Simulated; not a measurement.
# Geometry relaxation, with input and output: GeH$_{2}$O

- system: GeH$_{2}$O
- method: wB97X-V/def2-SVP, RKS

Figures and captions count atoms from 1; the log counts them from 0 in places.

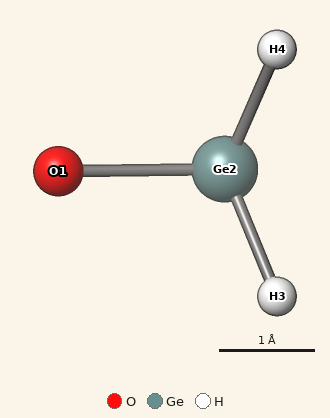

The structure as given in the input (ball-and-stick view, seen on its broad side; atoms are numbered from 1 in the order of the input). Sticks mark near contacts.

## Input file
```yaml
crystal:
  periodic: [false, false, false]
  atoms:
    - symbol: O
      position_ang: [-0.272400, -0.591800, 1.625500]
    - symbol: Ge
      position_ang: [0.123700, -0.081200, -0.034500]
    - symbol: H
      position_ang: [0.081000, -1.343800, -0.899000]
    - symbol: H
      position_ang: [1.464600, 0.653000, 0.045400]
basis:
  gaussian:
    orbitals: def2-SVP
hamiltonian:
  xc: {name: wB97X-V}
relax: {}
```

Run as:
```bash
dft run molecule.yaml --threads 1 --pin off --max-ram 3480MiB --events-out events.jsonl --progress --plain --runs-dir runs
```

## The program's output
```
The last accepted step is kept in runs//last_step.txt (removed where the run ends without a failure and the disk answers)
Functional definition: wB97X-V
  name "wB97X-V"
  parameter omega = 0.3/bohr
  parameter cx = 0.167
  parameter cx1 = 0.603
  parameter cx2 = 1.194
  parameter css0 = 0.556
  parameter css1 = -0.257
  parameter cos0 = 1.219
  parameter cos1 = -1.850
  parameter b = 6.0
  parameter c = 0.01
  exchange = spin_sum(e_x_unif_sr(omega)*poly(b97_u_x, 1 - cx, cx1, cx2)) + cx*exact_x_sr(omega) + exact_x_lr(omega)
  correlation = spin_sum(e_c_pw_same_spin*poly(b97_u_same, css0, css1))
      + integral(e_c_pw_opposite_spin*poly(b97_u_opposite, cos0, cos1)) + vv10(b, c)
590 factors; integrals over basis functions are off by at most 2.9e-4 eV
154 factors; integrals over basis functions are off by at most 1.3e-6 eV
mean field evaluation 1: about -58571.0730 eV, gradient 6.3e1 eV
mean field evaluation 2: about -58517.4824 eV, gradient 1.6e2 eV
mean field evaluation 4: about -58580.2782 eV, gradient 5.8e0 eV
mean field evaluation 8: about -58580.3554 eV, gradient 3.8e-1 eV
mean field evaluation 16: about -58580.3608 eV, gradient 1.2e-4 eV
mean field -58580.36080541 eV, -2152.7885524042 hartree, gradient 2.0e-5 eV, S^2 0.000000; 0 other end points of the search recorded, 0 dependent functions left out
the calculation of the forces begins
reference -58580.36080417 eV, -2152.7885523584 hartree; 21, 21 occupied and 35, 35 virtual orbitals, 590 factors
relax step   1: F+E_penalty+E_count = -58580.36080541 eV  Δ(F+E_penalty+E_count) = +0.000e0 eV  max|allowed force component| = 5.331e0 eV/Å  Δτ_max = 0.0000 Å  (33 SCF iters, accepted)
these checks for a lower state are left out or cut short: starts, cluster_reference, orbital_swaps, neighbouring_geometries, increment
590 factors; integrals over basis functions are off by at most 3.3e-4 eV
154 factors; integrals over basis functions are off by at most 1.1e-6 eV
mean field -58581.17665729 eV, -2152.8185344077 hartree, gradient 3.9e-5 eV, S^2 0.000000; 0 other end points of the search recorded, 0 dependent functions left out
the calculation of the forces begins
reference -58581.17665603 eV, -2152.8185343613 hartree; 21, 21 occupied and 35, 35 virtual orbitals, 590 factors
relax step   2: F+E_penalty+E_count = -58581.17665729 eV  Δ(F+E_penalty+E_count) = -8.159e-1 eV  max|allowed force component| = 3.297e0 eV/Å  Δτ_max = 0.1917 Å  (36 SCF iters, accepted)
these checks for a lower state are left out or cut short: starts, cluster_reference, orbital_swaps, neighbouring_geometries, increment
590 factors; integrals over basis functions are off by at most 4.2e-4 eV
154 factors; integrals over basis functions are off by at most 9.6e-7 eV
mean field evaluation 32: about -58581.4895 eV, gradient 8.2e-6 eV
mean field -58581.48952273 eV, -2152.8300320006 hartree, gradient 8.2e-6 eV, S^2 0.000000; 0 other end points of the search recorded, 0 dependent functions left out
the calculation of the forces begins
reference -58581.48952147 eV, -2152.8300319541 hartree; 21, 21 occupied and 35, 35 virtual orbitals, 590 factors
relax step   3: F+E_penalty+E_count = -58581.48952273 eV  Δ(F+E_penalty+E_count) = -3.129e-1 eV  max|allowed force component| = 1.286e0 eV/Å  Δτ_max = 0.1409 Å  (34 SCF iters, accepted)
these checks for a lower state are left out or cut short: starts, cluster_reference, orbital_swaps, neighbouring_geometries, increment
590 factors; integrals over basis functions are off by at most 4.8e-4 eV
154 factors; integrals over basis functions are off by at most 9.8e-7 eV
mean field -58581.54611039 eV, -2152.8321115586 hartree, gradient 2.5e-5 eV, S^2 0.000000; 0 other end points of the search recorded, 0 dependent functions left out
the calculation of the forces begins
reference -58581.54610912 eV, -2152.8321115119 hartree; 21, 21 occupied and 35, 35 virtual orbitals, 590 factors
relax step   4: F+E_penalty+E_count = -58581.54611039 eV  Δ(F+E_penalty+E_count) = -5.659e-2 eV  max|allowed force component| = 1.358e-1 eV/Å  Δτ_max = 0.1028 Å  (31 SCF iters, accepted)
these checks for a lower state are left out or cut short: starts, cluster_reference, orbital_swaps, neighbouring_geometries, increment
590 factors; integrals over basis functions are off by at most 4.8e-4 eV
154 factors; integrals over basis functions are off by at most 9.9e-7 eV
mean field -58581.54756758 eV, -2152.8321651093 hartree, gradient 3.0e-5 eV, S^2 0.000000; 0 other end points of the search recorded, 0 dependent functions left out
the calculation of the forces begins
reference -58581.54756631 eV, -2152.8321650626 hartree; 21, 21 occupied and 35, 35 virtual orbitals, 590 factors
relax step   5: F+E_penalty+E_count = -58581.54756758 eV  Δ(F+E_penalty+E_count) = -1.457e-3 eV  max|allowed force component| = 1.010e-1 eV/Å  Δτ_max = 0.0218 Å  (29 SCF iters, accepted)
these checks for a lower state are left out or cut short: starts, cluster_reference, orbital_swaps, neighbouring_geometries, increment
590 factors; integrals over basis functions are off by at most 4.8e-4 eV
154 factors; integrals over basis functions are off by at most 9.9e-7 eV
mean field -58581.54803121 eV, -2152.8321821474 hartree, gradient 2.9e-5 eV, S^2 0.000000; 0 other end points of the search recorded, 0 dependent functions left out
the calculation of the forces begins
reference -58581.54802994 eV, -2152.8321821007 hartree; 21, 21 occupied and 35, 35 virtual orbitals, 590 factors
relax step   6: F+E_penalty+E_count = -58581.54803121 eV  Δ(F+E_penalty+E_count) = -4.636e-4 eV  max|allowed force component| = 4.593e-3 eV/Å  Δτ_max = 0.0071 Å  (29 SCF iters, accepted)
590 factors; integrals over basis functions are off by at most 4.8e-4 eV
154 factors; integrals over basis functions are off by at most 9.9e-7 eV
mean field evaluation 64: about -58581.5480 eV, gradient 1.2e-4 eV
```

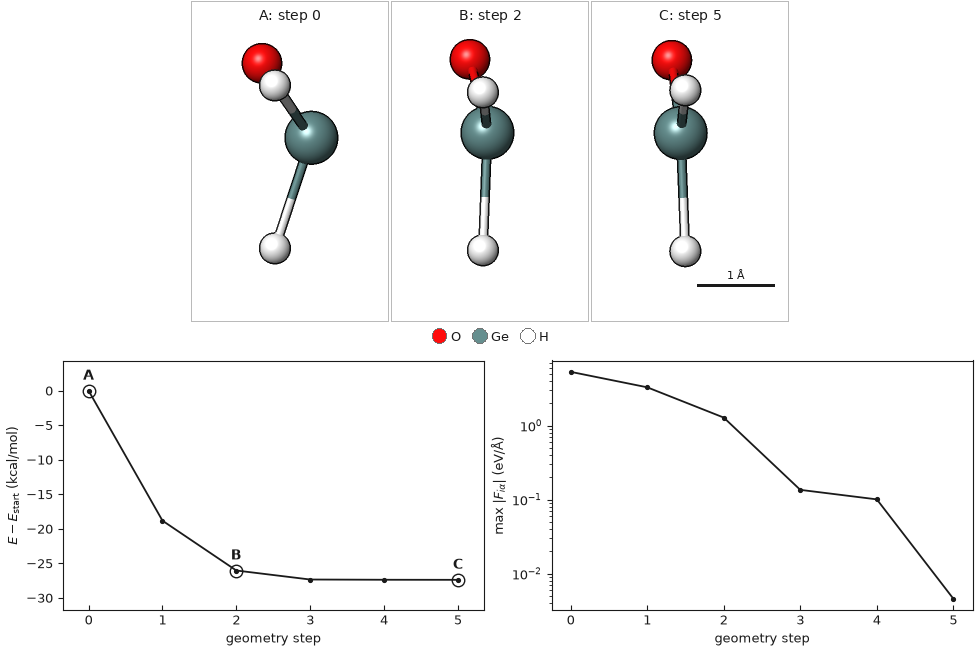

Frames of the relaxation (ball-and-stick view, seen at an oblique angle) above the curves, on which the letters mark them (the first geometry is step 0 here and step 1 in the log).

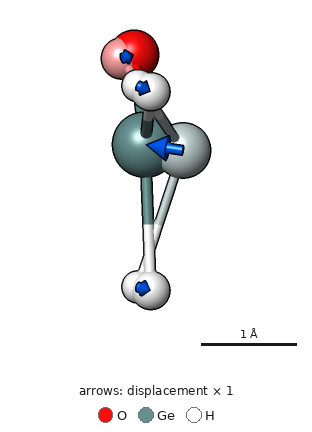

Start (faint) and end (solid) with the displacements as blue arrows, at true length (ball-and-stick view, seen at an oblique angle). The two geometries are laid on each other by the best rigid fit. After 5 geometry steps the energy has fallen by 27.4 kcal/mol. Largest force component: 5.3 eV/Å at the start, 0.0046 eV/Å at the end. The atom that moves furthest after the best rigid fit is Ge2 (0.41 Å). Largest moves by element: Ge 0.41 Å, H 0.16 Å, O 0.15 Å. Distances before and after: O1–Ge2 1.781 → 1.629 Å, Ge2–H3 1.531 → 1.538 Å. Among the angles that change: O1–Ge2–H3 106.5° → 123.2°, H3–Ge2–H4 116.7° → 113.6°. (Atoms are counted from 1 in the order of the input.)

```
mean field -58581.54803121 eV, -2152.8321821474 hartree, gradient 2.9e-5 eV, S^2 0.000000; 1 other end points of the search recorded, 0 dependent functions left out
the calculation of the forces begins
reference -58581.54802994 eV, -2152.8321821007 hartree; 21, 21 occupied and 35, 35 virtual orbitals, 590 factors
Total energy: -58581.54802994 eV, -2152.8321821007 hartree
Atom 0 at    -0.396461    -0.511958     1.638414 Å, force    -0.000602    -0.001755     0.004593 eV/Å
Atom 1 at     0.343366    -0.342891     0.197037 Å, force    -0.004291     0.003758    -0.001656 eV/Å
Atom 2 at     0.041992    -1.240183    -1.015217 Å, force     0.002211    -0.001342    -0.001630 eV/Å
Atom 3 at     1.408003     0.731232    -0.082834 Å, force     0.002683    -0.000660    -0.001308 eV/Å
Dipole moment:     0.361369     0.082337    -0.703525 e Å
```

## Trajectory as extended XYZ (Å, eV, eV/Å), 6 frames, from step=1 to step=6
```
4
Properties=species:S:1:pos:R:3:forces:R:3 step=1 energy=-58580.36080
O    -0.2724   -0.5918    1.6255    0.2850   1.6693  -3.9475
Ge    0.1237   -0.0812   -0.0345    0.2062  -2.6633   5.3310
H     0.0810   -1.3438   -0.8990   -0.3507   0.3451  -0.7636
H     1.4646    0.6530    0.0454   -0.1405   0.6489  -0.6199
4
Properties=species:S:1:pos:R:3:forces:R:3 step=2 energy=-58581.17666
O    -0.3364   -0.5553    1.6420    0.5398   0.8805  -2.6526
Ge    0.2266   -0.2029    0.0721    0.0071  -1.5639   3.2966
H     0.0406   -1.3314   -0.9748   -0.1134   0.5727  -0.2128
H     1.4661    0.7258   -0.0019   -0.4335   0.1108  -0.4312
4
Properties=species:S:1:pos:R:3:forces:R:3 step=3 energy=-58581.48952
O    -0.3854   -0.5325    1.6655    0.2976   0.3139  -1.0998
Ge    0.2802   -0.2870    0.1715   -0.0206  -0.5938   1.2855
H     0.0805   -1.2399   -1.0075   -0.2498  -0.0207  -0.1689
H     1.4216    0.6956   -0.0921   -0.0272   0.3005  -0.0169
4
Properties=species:S:1:pos:R:3:forces:R:3 step=4 energy=-58581.54611
O    -0.3978   -0.5082    1.6326   -0.0345  -0.0403   0.1358
Ge    0.3549   -0.3519    0.1992   -0.0746   0.0786  -0.0570
H     0.0380   -1.2360   -1.0126    0.0193  -0.0700  -0.0634
H     1.4019    0.7324   -0.0817    0.0898   0.0317  -0.0154
4
Properties=species:S:1:pos:R:3:forces:R:3 step=5 energy=-58581.54757
O    -0.3968   -0.5139    1.6429    0.0374   0.0218  -0.1010
Ge    0.3376   -0.3389    0.1971    0.0168  -0.0346   0.0484
H     0.0452   -1.2409   -1.0174   -0.0110   0.0297   0.0373
H     1.4109    0.7299   -0.0853   -0.0432  -0.0169   0.0153
4
Properties=species:S:1:pos:R:3:forces:R:3 step=6 energy=-58581.54803
O    -0.3965   -0.5120    1.6384   -0.0006  -0.0018   0.0046
Ge    0.3434   -0.3429    0.1970   -0.0043   0.0038  -0.0017
H     0.0420   -1.2402   -1.0152    0.0022  -0.0013  -0.0016
H     1.4080    0.7312   -0.0828    0.0027  -0.0007  -0.0013
```

## Results in brief

- outcome: converged
- total energy: −2152.832182 hartree
- basis functions: 56
- largest force: 0.006 eV/Å
- SCF solution under orbital rotations: stable
- dipole moment: 3.82 D
- hardware: 1 thread of Intel Xeon (Granite Rapids), 96 GiB of memory available, shared host
- wall time: 13 s
- peak memory: 0.16 GiB
